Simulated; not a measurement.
# Ge3H (hydrogen-terminated (001) film, symmetric dihydride, 12 layers): band gap by G0W0 on HSE06

Aim: the quasiparticle gap of Ge3H (hydrogen-terminated (001) film, symmetric dihydride, 12 layers), starting from HSE06.

Calculated with the unnamed code; HSE06, then G0W0 on it, plane waves, PAW.

## 1. The structure

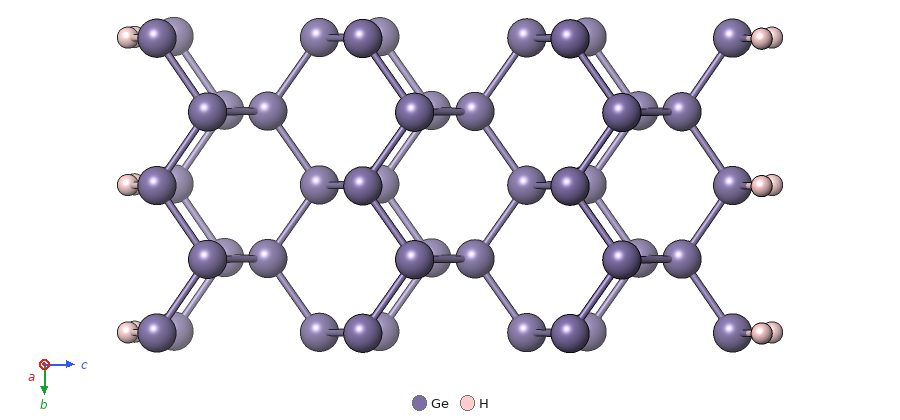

The cell as given, from the side, with the c axis across the page (germanium purple, hydrogen pink). 1×2×1 cells are drawn. Some periodic images of atoms are drawn too.

The cell holds 16 atoms: 12 Ge and 4 H. Its edges and angles: a = 4.001 Å, b = 4.001 Å, c = 57.900 Å, α = 90.0°, β = 90.0°, γ = 90.0°. It derives from Ge. Vacuum lies along c.

The structure was relaxed with PBEsol (ions only). The runs that relaxed it are not among those shown. The Coulomb interaction is cut off across the vacuum.

The logs state that the PAW files were generated under PBE.

## 2. HSE06 levels on the mesh and at listed points

HSE06 mixes in a quarter of exact exchange at short range.

This step: DFT, HSE06, plane waves, PAW; PAW set soft_1.

input.yaml reads:

```yaml
crystal:
  lattice:
    - [4.000810168, 0.0, 0.0]
    - [0.0, 4.000810168, 0.0]
    - [0.0, 0.0, 57.9]
  atoms:
    - { symbol: Ge, position: [0.0, 0.0, 0.366173649] }
    - { symbol: Ge, position: [1.0, 0.5, 0.3900647098] }
    - { symbol: Ge, position: [0.5, 0.5, 0.4144551672] }
    - { symbol: Ge, position: [0.5, 1.0, 0.4388543151] }
    - { symbol: Ge, position: [0.0, 0.0, 0.4633043648] }
    - { symbol: Ge, position: [1.0, 0.5, 0.4877660113] }
    - { symbol: Ge, position: [0.5, 0.5, 0.5122339887] }
    - { symbol: Ge, position: [0.5, 1.0, 0.5366956352] }
    - { symbol: Ge, position: [0.0, 0.0, 0.5611456849] }
    - { symbol: Ge, position: [1.0, 0.5, 0.5855448328] }
    - { symbol: Ge, position: [0.5, 0.5, 0.6099352902] }
    - { symbol: Ge, position: [0.5, 1.0, 0.633826351] }
    - { symbol: H, position: [0.3048298095, 1.0, 0.3500164872] }
    - { symbol: H, position: [0.6951701905, 1.0, 0.3500164872] }
    - { symbol: H, position: [0.1951701905, 1.0, 0.6499835128] }
    - { symbol: H, position: [0.8048298095, 0.0, 0.6499835128] }
  periodic: [true, true, false]
kpoints:
  mp_grid: { grid: [6, 6, 1] }
  band_path:
    path: [[0.0, 0.0, 0.0], [0.5, 0.0, 0.0], [0.5, 0.5, 0.0], [0.0, 0.5, 0.0]]
    npoints: 1
hamiltonian:
  xc: hse06
  pseudopotentials: { kind: paw, paw: { folder: soft_1 } }
scf:
  occupations: { method: fixed }
  n_extra_bands: 9
output:
  eigenvalues: true
```

Command:

```sh
$ dft run input.yaml --threads 3 --pin off --max-ram 92160MiB --backend cuda --events-out ev --progress --plain --runs-dir out --devices 1 --max-vram 13GiB
```

Numbers of over 12 decimals in the logs are rounded to 6 here.

The log of the run:

```text
scf.n_extra_bands = 9 over 86 filled bands (N_el = 172.0): the run solves 95 bands
GPUs: using 1 of 1 available (devices: 1).
Engine: dft, x86_64-unknown-linux-gnu
Pseudopotentials: kind: paw
Pseudopotential: Ge, paw, valence charge 14, recommended cutoff 420 eV (normal), soft_1/Ge.paw
Pseudopotential: H, paw, valence charge 1, recommended cutoff 420 eV (normal), soft_1/H.paw
Functional definition: HSE06
  parameter a = 0.25
  parameter omega = 0.11/bohr
  exchange = pbe_x - a*pbe_x_sr(omega) + a*exact_x_sr(omega)
  correlation = pbe_c
davidson cushion auto → on  (no smearing: the cushion is to keep the highest requested band from converging to the state above it; pin scf.eigensolver.cushion to override)
device memory: the entry about to start is reckoned to put 6.4 GiB on a device that reports 35.8 GiB free (of which the cap on the GPU budget leaves the run 13.0 GiB)
GPU FFT provider: cuFFT
GPU libraries: cuBLAS 13.8.2, cuFFT 12.4.0, cuSOLVER 12.3.4
Crystal: 16 atoms, lattice volume = 926.775 Å³
Basis set: ecut = 420 eV, 18137 PW (Γ)
Bands: 95, of which v1, the nominal top of the filled ones, is band 86 counted from 1 (85 counted from 0)
Symmetry: 8 space group operations
Space group: Pmma (ITA 51), of the structure as read, at distance tolerance 9.7e-5 Å
k-points: 16 of 36
Non-local potential: Ge, projectors of the file, l = 0: 2, l = 1: 2, l = 2: 3, l = 3: 1
Non-local potential: H, projectors of the file, l = 0: 2, l = 1: 1
PAW form: soft (Blöchl's): semilocal exchange-correlation on the pseudo side does not see the compensation charge
PAW frozen core: Ge, regenerated for the run's functional, and the local potential with it (the file was generated under x = pbe(κ = 0.804, μ = 0.219515), c = pbe(β = 0.066725))
PAW one-centre angular grid: Ge, 590 points (default); XC on 64 Gauss nodes
PAW one-centre angular grid: H, 110 points (default); XC on 64 Gauss nodes
Initial density: superposition of atomic densities (neutral atoms: chi_scale 0, normalization atom)
Initial wavefunctions: pseudopotential atomic-orbital guess
GPU buffer pool allocated for 291600 grid points (all kernels)
GPU transforms: local potential and band sums: pruned to the plane-wave sphere, on 27×27×400
Functional: x = pbe(κ = 0.804, μ = 0.219515), c = pbe(β = 0.066725), warm-up for x = pbe(κ = 0.804, μ = 0.219515) + 0.25 (exact − pbe) at short range (hse, ω = 0.207870 Å⁻¹), c = pbe(β = 0.066725); HSE06 as pw.x's `hse` composes it (authors' and Libxc's form: `xc: wpbeh`)
iter 1 solved again at ethr=3.04e-3 eV; its pass at ethr=1.00e-1 eV (dr2=5.23e0 eV) is discarded
SCF iter   1: F=—  HF=-51603.047533 eV  |F-HF|=—  |Δ(HF+E_count)|=         —  Δρ=2.68e-2  dr2=5.56e0  ethr=3.04e-3  ⟨swp⟩=6.6  Hψ=8300  notcnv=0
preconditioner: auto → none  [insulator: Δε(μ)=0.599 eV  Ē_g=21.049 eV  n_scr=136 (ndim 8)  ℏωp=16.0 eV  f_vac=0.659]
SCF iter   2: F=—  HF=-51602.205511 eV  |F-HF|=—  |Δ(HF+E_count)|=   8.42e-1  Δρ=1.13e-2  dr2=2.68e0  ethr=3.04e-3  ⟨swp⟩=4.8  Hψ=3583  notcnv=0  defer=1
SCF iter   3: F=—  HF=-51606.147120 eV  |F-HF|=—  |Δ(HF+E_count)|=    3.94e0  Δρ=1.41e-2  dr2=8.76e1  ethr=1.56e-3  ⟨swp⟩=9.0  Hψ=4296  notcnv=0  defer=49  recentre
SCF iter   4: F=—  HF=-51602.111172 eV  |F-HF|=—  |Δ(HF+E_count)|=    4.04e0  Δρ=3.91e-3  dr2=2.04e0  ethr=1.56e-3  ⟨swp⟩=6.1  Hψ=3947  notcnv=0  defer=10
SCF iter   5: F=—  HF=-51601.936122 eV  |F-HF|=—  |Δ(HF+E_count)|=   1.75e-1  Δρ=2.45e-3  dr2=3.34e-1  ethr=1.19e-3  ⟨swp⟩=3.2  Hψ=3418  notcnv=0  defer=1
iter 6 solved again at ethr=3.61e-6 eV; its pass at ethr=1.94e-4 eV (dr2=6.20e-3 eV) is discarded
SCF iter   6: F=—  HF=-51601.912181 eV  |F-HF|=—  |Δ(HF+E_count)|=   2.39e-2  Δρ=1.06e-3  dr2=6.60e-3  ethr=3.61e-6  ⟨swp⟩=5.1  Hψ=7465  notcnv=0
SCF iter   7: F=—  HF=-51601.913841 eV  |F-HF|=—  |Δ(HF+E_count)|=   1.66e-3  Δρ=3.10e-4  dr2=1.49e-2  ethr=3.61e-6  ⟨swp⟩=4.0  Hψ=3808  notcnv=0
SCF iter   8: F=—  HF=-51601.912442 eV  |F-HF|=—  |Δ(HF+E_count)|=   1.40e-3  Δρ=9.27e-5  dr2=1.04e-3  ethr=3.61e-6  ⟨swp⟩=3.2  Hψ=3426  notcnv=0
[...]
SCF 1 stopped early in 10 iterations: F = -51601.912340 eV  dr2 = 2.01e-6
  greatest PAW one-centre occupation: 0.998 electrons in one spin orbital (limit 2), on the Ge atom at site 11 (counted from 0), in its partial waves of l = 2
GPU FFT provider: cuFFT
GPU libraries: cuBLAS 13.8.2, cuFFT 12.4.0, cuSOLVER 12.3.4
Initial density: handed on by an earlier stage of this run
Initial wavefunctions: those handed on with the density
GPU buffer pool allocated for 291600 grid points (all kernels)
GPU transforms: local potential and band sums: pruned to the plane-wave sphere, on 27×27×400
Functional: x = pbe(κ = 0.804, μ = 0.219515) + 0.25 (exact − pbe) at short range (hse, ω = 0.207870 Å⁻¹), c = pbe(β = 0.066725); HSE06 as pw.x's `hse` composes it (authors' and Libxc's form: `xc: wpbeh`)
Exchange kernel: α = 0.2500, screened, ω = 0.2079 Å⁻¹, Wigner–Seitz truncation, v(0) = 1046.8284 eV·Å³, q-mesh 6×6×1, nearest image of the exchange supercell L = 24.00 Å, pair-density grid 20×20×240, without the augmentation charges, whose exchange is taken in its separable form by FFT convolution over the k-point mesh (sized by the pseudopotential files, 27×27×400 at the most), smooth part of the exact exchange by density-matrix convolution in up to 16.00 GiB of GPU memory as planned if the GPU has room (build and FFT work areas not counted)
Frozen-core exchange: fock
[...]
preconditioner: auto → none  [insulator: Δε(μ)=1.355 eV  Ē_g=9.050 eV  n_scr=136 (ndim 8)  ℏωp=8.8 eV  f_vac=0.670]
[...]
SCF iter   4: F=—  HF=-51612.736300 eV  |F-HF|=—  |Δ(HF+E_count)|=   6.15e-2  Δρ=6.07e-4  dr2=1.71e-3  ethr=1.17e-8  ⟨swp⟩=8.0  Hψ=8255  notcnv=0
SCF iter   5: F=—  HF=-51612.735485 eV  |F-HF|=—  |Δ(HF+E_count)|=   8.14e-4  Δρ=4.78e-5  dr2=2.62e-4  ethr=1.17e-8  ⟨swp⟩=5.2  Hψ=6516  notcnv=0
SCF iter   6: F=—  HF=-51612.735459 eV  |F-HF|=—  |Δ(HF+E_count)|=   2.69e-5  Δρ=2.17e-5  dr2=2.22e-4  ethr=1.17e-8  ⟨swp⟩=4.6  Hψ=4382  notcnv=0
SCF iter   7: F=—  HF=-51612.736786 eV  |F-HF|=—  |Δ(HF+E_count)|=   1.33e-3  Δρ=8.28e-5  dr2=1.01e-4  ethr=1.17e-8  ⟨swp⟩=6.3  Hψ=6631  notcnv=0
SCF iter   8: F=-51612.736766 eV  HF=-51612.736767 eV  |F-HF|=9.98e-7  |Δ(HF+E_count)|=   1.94e-5  Δρ=8.48e-6  dr2=6.34e-6  ethr=1.17e-8  ⟨swp⟩=4.2  Hψ=4738  notcnv=0
SCF 2 stopped early in 8 iterations: F = -51612.736766 eV  dr2 = 6.34e-6
hybrid outer 1: dexx = +7.226e-2 eV, tail = 4.36e-4 eV
GPU FFT provider: cuFFT
GPU libraries: cuBLAS 13.8.2, cuFFT 12.4.0, cuSOLVER 12.3.4
GPU buffer pool allocated for 291600 grid points (all kernels)
GPU transforms: local potential and band sums: pruned to the plane-wave sphere, on 27×27×400
Exchange kernel: α = 0.2500, screened, ω = 0.2079 Å⁻¹, Wigner–Seitz truncation, v(0) = 1046.8284 eV·Å³, q-mesh 6×6×1, nearest image of the exchange supercell L = 24.00 Å, pair-density grid 20×20×240, without the augmentation charges, whose exchange is taken in its separable form by FFT convolution over the k-point mesh (sized by the pseudopotential files, 27×27×400 at the most), smooth part of the exact exchange by density-matrix convolution in up to 16.00 GiB of GPU memory as planned if the GPU has room (build and FFT work areas not counted)
Frozen-core exchange: fock
SCF iter   1: F=—  HF=-51612.738368 eV  |F-HF|=—  |Δ(HF+E_count)|=         —  Δρ=5.08e-5  dr2=1.32e-5  ethr=1.27e-6  ⟨swp⟩=3.4  Hψ=3512  notcnv=0
preconditioner: auto → none  [insulator: Δε(μ)=1.426 eV  Ē_g=24.159 eV  n_scr=136 (ndim 8)  ℏωp=16.0 eV  f_vac=0.671]
SCF iter   2: F=—  HF=-51612.738378 eV  |F-HF|=—  |Δ(HF+E_count)|=   9.93e-6  Δρ=9.42e-6  dr2=3.17e-6  ethr=7.09e-9  ⟨swp⟩=4.6  Hψ=5980  notcnv=0
SCF iter   3: F=—  HF=-51612.738377 eV  |F-HF|=—  |Δ(HF+E_count)|=   7.17e-7  Δρ=6.27e-6  dr2=1.26e-6  ethr=1.29e-9  ⟨swp⟩=3.7  Hψ=4632  notcnv=0
SCF iter   4: F=—  HF=-51612.738384 eV  |F-HF|=—  |Δ(HF+E_count)|=   6.28e-6  Δρ=4.14e-6  dr2=1.76e-7  ethr=1.52e-10  ⟨swp⟩=6.6  Hψ=5734  notcnv=0
SCF iter   5: F=-51612.738383 eV  HF=-51612.738383 eV  |F-HF|=6.13e-8  |Δ(HF+E_count)|=   5.69e-8  Δρ=1.09e-6  dr2=7.58e-8  ethr=6.58e-11  ⟨swp⟩=4.0  Hψ=3913  notcnv=0
SCF 3 converged in 5 iterations: F = -51612.738383 eV  dr2 = 7.58e-8
hybrid outer 2: dexx = +8.456e-6 eV, tail = 4.13e-7 eV, Δε = 6.31e-3 eV (about 2.86e-4 eV left of the loop's levels)
the search or the solves at the SCF's close seem to have found levels that the self-consistency loop had missed (the run counts 3). By its estimate they hold under 1e-12 electrons; where the run keeps them, the occupations were computed again with them
device memory: the entry about to start is reckoned to put 2.5 GiB on a device that reports 43.9 GiB free (of which the cap on the GPU budget leaves the run 13.0 GiB)
NSCF: frozen V_eff on 4 k-points
hybrid SCF converged: 2 outer / 13 inner (+10 warm-up), last move |dexx| = 8.46e-6 eV, tail = 4.13e-7 eV
Stability not checked: this state was not tested for a lower state beside it, because the functional holds exact exchange (a hybrid, or Hartree-Fock), whose exchange loop this test does not read (fock_operator; see scf.lower_state_search)
Free energy (F): -51612.738384 eV
Frozen-core exchange: fock
Harris-Foulkes:  -51612.738384 eV  (|F-HF|=6.13e-8)
Internal energy: -51612.738384 eV  (E = F + TS)
E sigma→0 (E₀):  -51612.738384 eV
Fermi energy:    -4.726310 eV
--- Per-component energies (eV) ---
  E_band       = -4422.718559
  E_kinetic    = 1157.939117
  E_local      = -1480771.350487  (includes V_loc(G=0)·N_el)
  E_nonlocal   = 2610.086311
  E_hartree    = 738697.413347
  E_xc         = -721.140295
  E_vxc        = -663.480553  (∫ρ·V_xc dr)
  E_exx        = -661.648207  (= α·E_x^exact, valence–valence)
  E_paw        = -23681.055658  (= ΣΔE_a)
  E_vpaw       = -2827.411158  (= ΣTr[D̂ρ^β])
  E_aug_tail   = -0.003554  (compensation charges beyond the density's cutoff)
  E_ewald      = 711761.405452
  E_core_change = -4.384410  (= ΣΔE_core)
  E_smearing   = -0.000000  (= −TS)
  E_closure    = 0.000000  (closes the sum)
  Σ components = -51612.738384   (vs F -51612.738384, Δ=-7.28e-12)
--- Band table (eV; the first three rows and the last of 16) ---
  k-point 0: bands = [... 82 lower, -5.4068, -5.3457, -4.7427, -4.7263, -3.2942, -3.2455, -3.1832, -2.9516, ... 5 higher]
  k-point 1: bands = [... 82 lower, -5.6646, -5.4686, -5.2709, -4.8624, -2.8661, -2.6686, -2.5261, -2.4104, ... 5 higher]
  k-point 2: bands = [... 82 lower, -6.0953, -6.0371, -5.6102, -5.2974, -3.0589, -3.0421, -2.3681, -2.3513, ... 5 higher]
  k-point 15: bands = [... 82 lower, -7.9172, -7.9172, -7.8784, -7.8784, -2.8595, -2.8595, -2.7719, -2.7719, ... 5 higher]
  the weakly bound empty levels are not read free of the cell's end (exact_exchange)
```

It took 3.9 min on 1 × NVIDIA H100 80GB HBM3 (shared by 6 runs) with 3 threads of AMD EPYC 7R13 (Zen 3), shared host; peak memory 4 GiB; 6 min of CPU time.

The column dr2 measures how far the density is from self-consistency, as an energy; F and HF (Harris–Foulkes) agree once it is small.

Numbers from this step:

```yaml
gap: 1.426 eV
valence_top_at: Γ
conduction_bottom_at: Y
least_direct_gap: 1.432 eV
cell_height: 57.9 Å
thickness_between_outer_atoms: 17.37 Å
ionisation_potential_top_face: 4.726 eV
electron_affinity_top_face: 3.300 eV
exact_exchange_fraction: 0.25
```

Over mesh and listed points the gap is 1.426 eV, from k = Γ to k = (0.000, 0.500, 0.000). The least direct gap found is 1.432 eV, at k = Γ. The program's warnings for this run: metallic iterate.

[end of part 1 of 2]

[Paths, hosts, dates, memory and timing lines, banners, echoed tables and standing remarks are left out of the program output.]

[Logs are printed without paths, hosts, clocks, repeated set-up lines and the standing remarks that a program may print on its own settings, such as how far it seeks lower states.]

[Runs of the session that timed out or met a known fault of the program may be left out.]

[Cells called generated may have been cut or substituted from an entry of the Crystallography Open Database or the Materials Project.]

[Hosts, paths, dates, database ids (printed as entryN), source tags and the programs' standing remarks are cut or masked in the printed files.]
